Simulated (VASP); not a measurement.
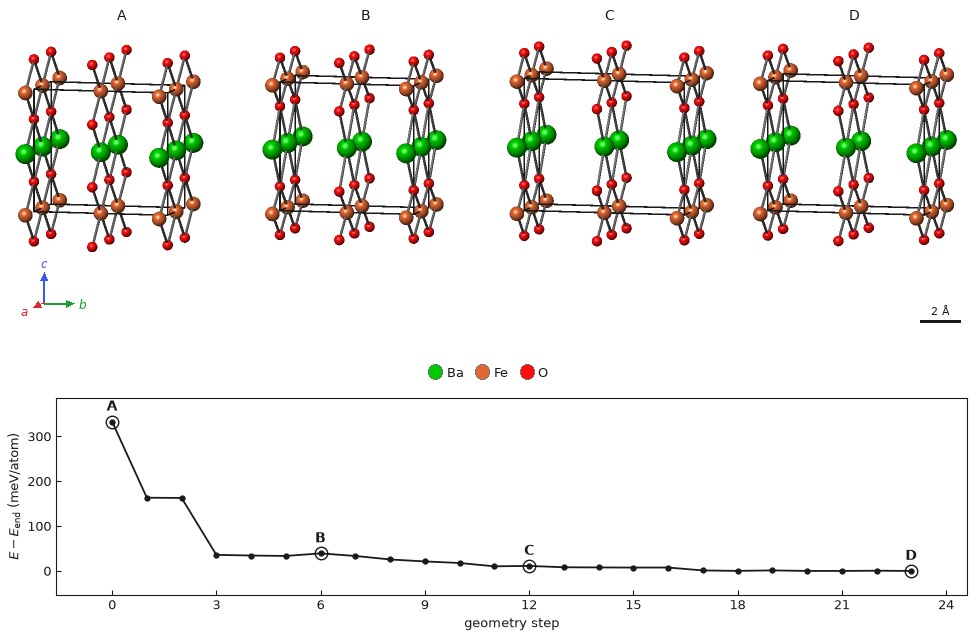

Frames of a relaxation of a crystal of BaFeO$_{2}$ (a generated structure, set up in Cmmm), marked on the history of the run. Style: ball-and-stick. Shown: the conventional cell (2 times the calculation's cell), slightly off an axis. Lengths and directions refer to the drawn axes.

The run lets cell and atoms move.

These are results of Kohn-Sham DFT of a periodic cell, PBE, VASP PAW PBE potentials, recommended in VASP 6.6.1, not measurements.

Input file:
```
SYSTEM = BaFeO2
PREC = Normal ; ENCUT = 520
EDIFF = 1E-4 ; ISMEAR = 0
SIGMA = 0.15 ; LREAL = .False.
LASPH = .True. ; NELM = 60
ALGO = Fast ; ISIF = 3
LWAVE = .False. ; LCHARG = .False.
ISPIN = 2 ; MAGMOM = 0 3 0 0
LORBIT = 11 ; LMAXMIX = 4
GGA = PE ; IBRION = 2
NSW = 24 ; EDIFFG = -0.08
```

Command:
```bash
cat potpaw_PBE.64/Ba_sv/POTCAR potpaw_PBE.64/Fe/POTCAR potpaw_PBE.64/O/POTCAR > POTCAR
mpirun -np 1 vasp_std > vasp.out
```

What happens along the run?

Answer. The relaxation stopped without meeting its thresholds, so the last structure isn't shown to be converged. Over 23 geometry steps the energy falls by 333 meV per atom. The largest force component goes from 3.5 to 0.1 eV/Å. The pressure goes from 4.10 to −0.85 GPa. The largest moves relative to the cell, 0.35 Å, are those of O atoms. Fe and Ba stay in place. Cell: a 3.548 → 3.146 Å (−11.3 %), b 6.994 → 8.168 Å (+16.8 %), c 6.241 → 6.644 Å (+6.5 %). Volume +10.2 %. Among the contacts that change: Ba–Ba 3.548 → 3.146 Å, Fe–O 2.338 → 2.021 Å, Ba–Fe 3.120 → 3.322 Å, Ba–O 2.387 → 2.586 Å. Among the angles between lasting bonds that change: O–Ba–O 84.0° → 105.1°, O–Ba–O 96.0° → 74.9°, Ba–O–Ba 96.0° → 74.9°. The space group stays Cmmm (No. 65). The volume changes by over a tenth within one run on a fixed set of plane waves, so the end point should be relaxed again from the new cell. From step 0 to 6: O atoms move most (0.36 Å), volume −7.1 %, energy −294 meV per atom. From step 6 to 12: O atoms move most (0.02 Å), volume +20.2 %, energy −28.0 meV per atom. From step 12 to 23: volume −1.3 %, energy −11.2 meV per atom.

| step | E − E(0), meV/atom | largest force component, eV/Å | pressure, GPa | volume, Å³/atom |
| --- | --- | --- | --- | --- |
| 0 | 0.00 | 3.4509 | 4.10 | 19.360 |
| 1 | -169.70 | 0.7035 | -7.42 | 20.757 |
| 2 | -170.23 | 0.8254 | -6.74 | 20.671 |
| 3 | -297.15 | 0.1540 | -0.27 | 18.920 |
| 4 | -298.65 | 0.2058 | -0.19 | 18.785 |
| 5 | -299.60 | 0.2033 | 0.42 | 18.516 |
| 6 | -293.86 | 0.3784 | 3.68 | 17.980 |
| 7 | -299.64 | 0.1982 | 1.21 | 18.462 |
| 8 | -307.42 | 0.0013 | 0.95 | 18.769 |
| 9 | -311.82 | 0.3520 | 0.58 | 19.383 |
| 10 | -315.32 | 0.3318 | 0.57 | 19.610 |
| 11 | -322.73 | 0.2772 | 0.30 | 20.287 |
| 12 | -321.83 | 0.1130 | -0.10 | 21.615 |
| 13 | -324.84 | 0.2693 | 0.80 | 20.645 |
| 14 | -325.21 | 0.1807 | 0.10 | 21.132 |
| 15 | -325.50 | 0.2370 | 1.77 | 20.900 |
| 16 | -325.40 | 0.1934 | 0.32 | 21.050 |
| 17 | -331.90 | 0.0077 | -0.02 | 21.175 |
| 18 | -332.91 | 0.0753 | -0.11 | 21.227 |
| 19 | -331.82 | 0.2517 | 0.01 | 21.327 |
| 20 | -333.00 | 0.1227 | 0.21 | 21.257 |
| 21 | -333.03 | 0.1100 | 0.97 | 21.252 |
| 22 | -332.48 | 0.1252 | -0.97 | 21.555 |
| 23 | -333.05 | 0.1046 | -0.85 | 21.343 |

Limits of the set-up: only the magnetic order of this start and cell was tried (total moment 3.4 μB per cell).

Cost: the PBE cell relaxation behind this (4 atoms in its input) lasted 11 min of wall time on one MPI rank of Intel Xeon Platinum 8259CL (Skylake/Cascade Lake). The host was shared, so the time is rough.
